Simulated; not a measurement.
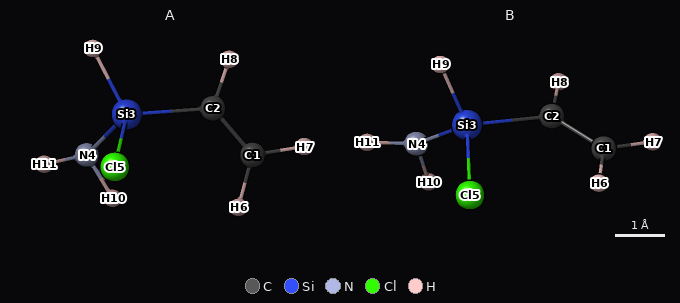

Two geometries of C$_{2}$H$_{6}$ClNSi (coarse preliminary run), drawn at one scale. One is the start of a relaxation, the other its converged end. Style: ball-and-stick. Shown at a tilt.

Level of theory: RKS PBE-D4/def2-SVP. Set-up: force threshold 0.03 eV/Å; at most 200 steps.

Q: Which one is relaxed?

A: Structure B is the relaxed one. The start comes from a force field. The atom that moves furthest after the best rigid fit is H6 (1.47 Å). Largest moves by element: H 1.47 Å, Cl 0.67 Å, C 0.52 Å, N 0.32 Å, Si 0.22 Å. Some distances before and after: Si3–Cl5 2.024 → 2.113 Å, N4–H11 0.938 → 1.023 Å, C2–Si3 1.796 → 1.870 Å, C1–C2 1.298 → 1.347 Å. Bond angles that change, for instance: Si3–N4–H10 101.8° → 118.4°, Si3–N4–H11 109.0° → 118.7°, N4–Si3–Cl5 107.5° → 115.0°. Among other motions, groups turn about C2–Si3 by about 70°. The energy falls by 18.6 kcal/mol in 18 accepted moves (20 points after the start). The largest force component goes from 4.6 to 0.027 eV/Å. The line search rejected the trial steps at points 9, 18 of the run, counted from 0.

Run time: the run behind this (11 atoms in its input) took 27 s of wall time on 4 threads (processor not recorded). The program was a development build.
